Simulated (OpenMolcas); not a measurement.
Single-point calculation of CCl$_{2}$FNSi (charge +1) (part 1 of 2)

The run: single-point calculation of CCl$_{2}$FNSi, charge +1, multiplicity 2. Method and program: HF/3-21G, UHF (OpenMolcas 26.06).

The geometry is that of the parent species in another charge or spin state. The geometry comes from this level: PBE0-D4/def2-TZVP.

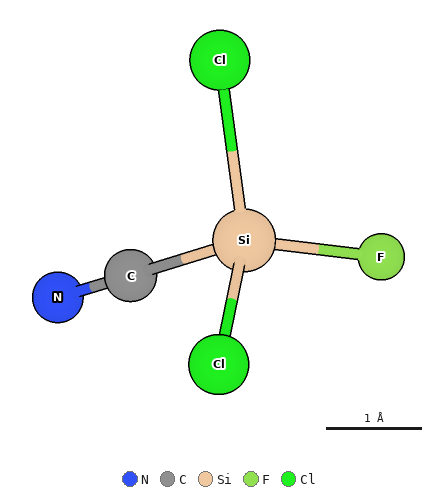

*The input geometry (ball-and-stick view, seen at a tilt).*

Input file:
```
* CCl2FNSi Hartree-Fock
>>> EXPORT MOLCAS_PRINT=2
&GATEWAY
BasLib
$CurrDir
Coord
mol.xyz
Basis
3-21G
Group
NoSym
&SEWARD
&SCF
UHF
Charge
1
Spin
2
Thresholds
1e-10 1e-07 1e-07 1e-05
PrOrbitals
1 1
```

File mol.xyz:
```
6

N      1.752600    -1.361000     1.114200
C      0.923100    -0.763300     0.585900
Si    -0.381900     0.210300    -0.249400
F     -1.471500    -0.801900    -0.758800
Cl     0.422900     1.177100    -1.812500
Cl    -1.203100     1.474700     1.074300
```

Hardware: 1 thread of Intel Xeon (Granite Rapids), 64 GiB of memory available, shared host.

Launched with:
```bash
export MOLCAS_MEM=1860
pymolcas calc.inp > calc.log
```

The program's output:
```
--- Start Module: gateway ---

                                              &GATEWAY

                       available to each process: 1.9 GB of memory, 1 thread

 Basis Set     1 Label: N.3-21G
 Basis set is read from library:.
 basistype.tbl is not found

 Basis Set     2 Label: C.3-21G
 Basis set is read from library:.
 basistype.tbl is not found

 Basis Set     3 Label: SI.3-21G
 Basis set is read from library:.
 basistype.tbl is not found

 Basis Set     4 Label: F.3-21G
 Basis set is read from library:.
 basistype.tbl is not found

 Basis Set     5 Label: CL.3-21G
 Basis set is read from library:.
 basistype.tbl is not found

++    Symmetry information:
      ---------------------

                    Character Table for C1

                             E
                    a        1  x, y, xy, Rz, z, xz, Ry, yz, Rx, I
--

++    Basis set information:
      ----------------------

      Basis set label: N.3-21G.........

      Electronic valence basis set:
      ------------------
      Associated Effective Charge   7.000000 au
      Associated Actual Charge      7.000000 au
      Nuclear Model: Point charge

      Shell  nPrim  nBasis  Cartesian Spherical Contaminant
         s       6       3        X
         p       3       2        X

      Basis set label: C.3-21G.........

      Electronic valence basis set:
      ------------------
      Associated Effective Charge   6.000000 au
      Associated Actual Charge      6.000000 au
      Nuclear Model: Point charge

      Shell  nPrim  nBasis  Cartesian Spherical Contaminant
         s       6       3        X
         p       3       2        X

      Basis set label: SI.3-21G.........

      Electronic valence basis set:
      ------------------
      Associated Effective Charge  14.000000 au
      Associated Actual Charge     14.000000 au
      Nuclear Model: Point charge

      Shell  nPrim  nBasis  Cartesian Spherical Contaminant
         s       9       4        X
         p       6       3        X

      Basis set label: F.3-21G.........

      Electronic valence basis set:
      ------------------
      Associated Effective Charge   9.000000 au
      Associated Actual Charge      9.000000 au
      Nuclear Model: Point charge

      Shell  nPrim  nBasis  Cartesian Spherical Contaminant
         s       6       3        X
         p       3       2        X

      Basis set label: CL.3-21G.........

      Electronic valence basis set:
      ------------------
      Associated Effective Charge  17.000000 au
      Associated Actual Charge     17.000000 au
      Nuclear Model: Point charge

      Shell  nPrim  nBasis  Cartesian Spherical Contaminant
         s       9       4        X
         p       6       3        X
--

++    Molecular structure info:
      -------------------------

                    ************************************************
                    **** Cartesian Coordinates / bohr, angstrom ****
                    ************************************************

     Center  Label                x              y              z                     x              y              z
        1      N1               3.311934      -2.571917       2.105533              1.752600      -1.361000       1.114200
        2      C2               1.744406      -1.442428       1.107191              0.923100      -0.763300       0.585900
        3      SI3             -0.721686       0.397409      -0.471298             -0.381900       0.210300      -0.249400
        4      F4              -2.780732      -1.515371      -1.433924             -1.471500      -0.801900      -0.758800
        5      CL5              0.799165       2.224397      -3.425129              0.422900       1.177100      -1.812500
        6      CL6             -2.273530       2.786779       2.030133             -1.203100       1.474700       1.074300

                    ***************************************
                    *    InterNuclear Distances / bohr    *
                    ***************************************

               1 N1            2 C2            3 SI3           4 F4            5 CL5           6 CL6
    1 N1       0.000000
    2 C2       2.174759        0.000000
    3 SI3      5.632677        3.458069        0.000000
    4 F4       7.124930        5.190324        2.970698        0.000000
    5 CL5      7.739952        5.906014        3.791568        5.546749        0.000000
    6 CL6      7.740718        5.906083        3.791366        5.546661        6.286303        0.000000

                    *******************************************
                    *    InterNuclear Distances / angstrom    *
                    *******************************************

               1 N1            2 C2            3 SI3           4 F4            5 CL5           6 CL6
    1 N1       0.000000
    2 C2       1.150833        0.000000
    3 SI3      2.980684        1.829931        0.000000
    4 F4       3.770350        2.746601        1.572026        0.000000
    5 CL5      4.095806        3.125328        2.006411        2.935213        0.000000
    6 CL6      4.096212        3.125365        2.006305        2.935166        3.326568        0.000000
--

            Nuclear Potential Energy            414.63722002 au

--- Stop Module: gateway /rc=_RC_ALL_IS_WELL_ ---

--- Start Module: seward ---

                                              &SEWARD

                       available to each process: 1.9 GB of memory, 1 thread

               SEWARD will generate:
                  Multipole Moment integrals up to order  2
                  Kinetic Energy integrals
                  Nuclear Attraction integrals (point charge)
                  One-Electron Hamiltonian integrals
                  Velocity integrals
                  Orbital angular momentum around ( -0.4007   0.7294  -0.3249 )
                  Velocity quadrupole around ( -0.4007   0.7294  -0.3249 )
                  Two-Electron Repulsion integrals

                   Integrals are discarded if absolute value <: 1.00E-14
                   Integral cutoff threshold is set to       <: 1.00E-16

            Nuclear Potential Energy            414.63722002 au

      Basis set specifications :
      Symmetry species         a
      Basis functions           66

--- Stop Module: seward /rc=_RC_ALL_IS_WELL_ ---

--- Start Module: scf ---

                                                &SCF

                       available to each process: 1.9 GB of memory, 1 thread

++    Input section:
      --------------

      Header of the integral files:

      Cartesian coordinates in angstrom:
      -----------------------------------------------------
      No.  Label        X            Y            Z
      -----------------------------------------------------
       1   N1         1.75260000  -1.36100000   1.11420000
       2   C2         0.92310000  -0.76330000   0.58590000
       3   SI3       -0.38190000   0.21030000  -0.24940000
       4   F4        -1.47150000  -0.80190000  -0.75880000
       5   CL5        0.42290000   1.17710000  -1.81250000
       6   CL6       -1.20310000   1.47470000   1.07430000
      -----------------------------------------------------
      Nuclear repulsion energy =  414.63722002
--

++    Orbital specifications:
      -----------------------

      Symmetry species               1
                                     a
      Frozen orbitals                0
      Start temperature = 0.500
      End temperature   = 0.010
      Temperature Factor= 0.460
      Deleted orbitals               0
      Total number of orbitals      66
      Number of basis functions     66
--

      Molecular charge                           1.000

++    Optimization specifications:
      ----------------------------

      SCF Algorithm: Conventional USCF
      D(i)-D(i-1) density differences are used
      Number of density matrices in core                 5
      Maximum number of NDDO SCF iterations            400
      Maximum number of HF SCF iterations              400
      Threshold for SCF energy change             1.00E-10
      Threshold for density matrix                1.00E-07
      Threshold for Fock matrix                   1.00E-07
      Threshold for linear dependence             1.00E-09
      Threshold at which DIIS is turned on        1.50E-01
      Maximum depth in the DIIS procedure                5
      Maximum depth in the BFGS Hessian update          30
      Threshold at which QNR/C2DIIS is turned on  7.50E-02
      Threshold for Norm(delta) (QNR/C2DIIS)      1.00E-05
      All orbitals punched on: UHFORB
--

      Input vectors read from INPORB
      Orbital file label: *Guess orbitals

++ Convergence information
                               UHF SCF        iterations: Energy and convergence statistics

Iter     Tot. SCF        One-elec.       Two-elec.     Energy      Max Dij or  Max Fij      DNorm      TNorm      AccCon     Time
         Energy          Energy          Energy        Change      Delta Norm                                                in Sec.

 The total and one-electron energies are shifted by a value of      1000. a.u.

   1  -384.391307510 -1726.344851679   927.316324147   0.00E+00    1.74E-01*   5.76E-01*    1.32E+01   2.20E+02   None         0.
   2  -381.513788992 -1749.000015617   952.849006603   2.88E+00*   1.27E-01*   4.22E-01*    1.17E+01   2.22E+02   EDIIS        0.
   3  -390.719508786 -1727.075890249   921.719161442  -9.21E+00*   4.92E-01*   3.54E-01*    6.94E+00   2.19E+02   EDIIS        0.
   4  -389.203378667 -1749.737149820   945.896551132   1.52E+00*   7.36E-02*   1.82E-01*    5.33E+00   2.22E+02   EDIIS        0.
   5  -392.211429580 -1734.506264097   927.657614496  -3.01E+00*   6.23E-02*   5.56E-02*    2.49E+00   2.20E+02   EDIIS        0.
   6  -392.247208665 -1732.729951332   925.845522645  -3.58E-02*   2.37E-01*   1.12E-01*    1.00E+00   2.20E+02   EDIIS        0.
   7  -392.337009271 -1734.655930814   927.681701521  -8.98E-02*   1.78E-01*   5.57E-02*    9.48E-01   2.20E+02   EDIIS        0.
   8  -392.343577650 -1733.607384982   926.626587311  -6.57E-03*   8.29E-02*   3.91E-02*    4.86E-01   2.20E+02   EDIIS        0.

       Fermi aufbau procedure completed!
      nOcc(alpha)=   35
      nOcc(beta) =   34

   9  -392.352903080 -1734.160837266   927.170714165  -9.33E-03*   7.25E-02*   1.04E-02*    2.08E-01   2.20E+02   c2DIIS       0.
  10  -392.355208629 -1734.069422038   927.076993388  -2.31E-03*   6.98E-02*   7.09E-03*    1.27E-01   2.20E+02   QNRc2DIIS    0.
  11  -392.355911752 -1734.077487914   927.084356141  -7.03E-04*   2.50E-01*   5.24E-03*    8.66E-02   2.20E+02   QNRc2DIIS    0.
  12  -392.356740521 -1734.111216623   927.117256080  -8.29E-04*   4.21E-02*   4.46E-03*    3.04E-01   2.20E+02   QNRc2DIIS    0.
  13  -392.356962695 -1734.121479250   927.127296533  -2.22E-04*   2.08E-02*   2.49E-03*    6.14E-02   2.20E+02   QNRc2DIIS    0.
  14  -392.357040983 -1734.107309794   927.113048789  -7.83E-05*   6.15E-02*   1.87E-03*    2.78E-02   2.20E+02   QNRc2DIIS    0.
  15  -392.357130404 -1734.111482825   927.117132399  -8.94E-05*   1.47E-02*   1.00E-03*    7.50E-02   2.20E+02   QNRc2DIIS    0.
  16  -392.357142193 -1734.118680744   927.124318529  -1.18E-05*   5.46E-02*   9.66E-04*    1.74E-02   2.20E+02   QNRc2DIIS    0.
  17  -392.357186914 -1734.121632698   927.127225762  -4.47E-05*   5.81E-02*   5.61E-04*    6.28E-02   2.20E+02   QNRc2DIIS    0.
  18  -392.357212898 -1734.124859395   927.130426475  -2.60E-05*   2.88E-02*   5.95E-04*    6.61E-02   2.20E+02   QNRc2DIIS    0.
  19  -392.357220468 -1734.121367690   927.126927200  -7.57E-06*   1.36E-02*   5.42E-04*    3.30E-02   2.20E+02   QNRc2DIIS    0.
  20  -392.357229214 -1734.110445615   927.115996379  -8.75E-06*   1.29E-02*   5.85E-04*    2.14E-02   2.20E+02   QNRc2DIIS    0.
  21  -392.357234083 -1734.113135613   927.118681509  -4.87E-06*   2.21E-02*   6.10E-04*    1.52E-02   2.20E+02   QNRc2DIIS    0.
  22  -392.357221757 -1734.115096995   927.120655216   1.23E-05*   7.92E-02*   5.82E-04*    2.64E-02   2.20E+02   QNRc2DIIS    0.
  23  -392.357222163 -1734.121159928   927.126717742  -4.07E-07*   2.90E-02*   5.64E-04*    9.39E-02   2.20E+02   QNRc2DIIS    0.
  24  -392.357219429 -1734.116132148   927.121692696   2.73E-06*   2.08E-03*   2.07E-04*    3.61E-02   2.20E+02   QNRc2DIIS    0.
  25  -392.357220305 -1734.116701985   927.122261659  -8.75E-07*   1.28E-02*   1.76E-04*    2.59E-03   2.20E+02   QNRc2DIIS    0.
  26  -392.357222765 -1734.117740229   927.123297443  -2.46E-06*   4.44E-03*   1.65E-04*    1.36E-02   2.20E+02   QNRc2DIIS    0.
  27  -392.357223213 -1734.117144454   927.122701219  -4.48E-07*   1.24E-02*   1.47E-04*    5.08E-03   2.20E+02   QNRc2DIIS    0.
  28  -392.357224413 -1734.115830430   927.121385996  -1.20E-06*   3.00E-03*   2.02E-04*    1.38E-02   2.20E+02   QNRc2DIIS    0.
  29  -392.357224993 -1734.115575863   927.121130848  -5.80E-07*   2.43E-02*   1.94E-04*    3.24E-03   2.20E+02   QNRc2DIIS    0.
  30  -392.357228483 -1734.117208433   927.122759928  -3.49E-06*   8.73E-03*   1.33E-04*    2.51E-02   2.20E+02   QNRc2DIIS    0.
  31  -392.357228785 -1734.117149768   927.122700962  -3.01E-07*   1.27E-02*   2.01E-04*    9.66E-03   2.20E+02   QNRc2DIIS    0.
  32  -392.357229697 -1734.118077567   927.123627848  -9.13E-07*   7.52E-03*   1.48E-04*    1.44E-02   2.20E+02   QNRc2DIIS    0.
  33  -392.357230639 -1734.119678098   927.125227437  -9.42E-07*   1.42E-02*   1.93E-04*    8.58E-03   2.20E+02   QNRc2DIIS    0.
  34  -392.357230127 -1734.113186121   927.118735972   5.12E-07*   4.12E-03*   1.66E-04*    1.71E-02   2.20E+02   QNRc2DIIS    0.
  35  -392.357230524 -1734.117031591   927.122581045  -3.96E-07*   9.99E-04*   3.52E-05*    4.66E-03   2.20E+02   QNRc2DIIS    0.
  36  -392.357230539 -1734.117133526   927.122682966  -1.48E-08*   7.81E-04*   1.71E-05*    1.31E-03   2.20E+02   QNRc2DIIS    0.
  37  -392.357230542 -1734.117234196   927.122783632  -3.29E-09*   9.25E-05*   1.59E-05*    9.74E-04   2.20E+02   QNRc2DIIS    0.
  38  -392.357230544 -1734.117221970   927.122771404  -1.85E-09*   9.24E-05*   1.48E-05*    1.08E-04   2.20E+02   QNRc2DIIS    0.
  39  -392.357230545 -1734.117211834   927.122761267  -1.51E-09*   5.30E-05*   1.39E-05*    1.08E-04   2.20E+02   QNRc2DIIS    0.
  40  -392.357230546 -1734.117207101   927.122756533  -7.46E-10*   6.02E-05*   1.33E-05*    6.23E-05   2.20E+02   QNRc2DIIS    0.
  41  -392.357230546 -1734.117219401   927.122768833  -2.16E-10*   2.36E-05*   1.30E-05*    7.32E-05   2.20E+02   QNRc2DIIS    0.
  42  -392.357230547 -1734.117223536   927.122772968  -3.80E-10*   6.65E-05*   1.28E-05*    3.08E-05   2.20E+02   QNRc2DIIS    0.
  43  -392.357230548 -1734.117239396   927.122788827  -8.76E-10*   4.93E-05*   1.21E-05*    7.82E-05   2.20E+02   QNRc2DIIS    0.
  44  -392.357230548 -1734.117224943   927.122774373  -6.70E-10*   3.13E-05*   1.16E-05*    5.71E-05   2.20E+02   QNRc2DIIS    0.
  45  -392.357230549 -1734.117228762   927.122778192  -3.45E-10*   7.18E-05*   1.13E-05*    3.64E-05   2.20E+02   QNRc2DIIS    0.
  46  -392.357230549 -1734.117238345   927.122787775  -2.21E-10*   8.15E-05*   1.09E-05*    8.36E-05   2.20E+02   QNRc2DIIS    0.
  47  -392.357230549 -1734.117233858   927.122783287  -3.82E-10*   7.40E-04*   1.05E-05*    9.25E-05   2.20E+02   QNRc2DIIS    0.
  48  -392.357230551 -1734.117218709   927.122768136  -2.03E-09*   1.93E-04*   8.62E-06*    8.52E-04   2.20E+02   QNRc2DIIS    0.
  49  -392.357230552 -1734.117276342   927.122825768  -7.34E-10*   2.91E-05*   6.22E-06*    2.25E-04   2.20E+02   QNRc2DIIS    0.
  50  -392.357230552 -1734.117243615   927.122793041  -2.97E-10*   3.06E-04*   5.91E-06*    3.38E-05   2.20E+02   QNRc2DIIS    0.
  51  -392.357230549 -1734.117402215   927.122951645   3.64E-09*   8.67E-04*   9.50E-06*    3.63E-04   2.20E+02   QNRc2DIIS    0.
  52  -392.357230555 -1734.117164772   927.122714196  -6.34E-09*   2.24E-04*   4.53E-06*    1.02E-03   2.20E+02   QNRc2DIIS    0.
  53  -392.357230555 -1734.117182976   927.122732399   2.00E-10*   1.27E-04*   2.66E-06*    2.87E-04   2.20E+02   QNRc2DIIS    0.
```

The OpenMolcas run behind this (6 atoms in its input) needed 12 s of wall time on one thread of Intel Xeon 6975P-C (Granite Rapids). The machine was shared, so the time is rough.
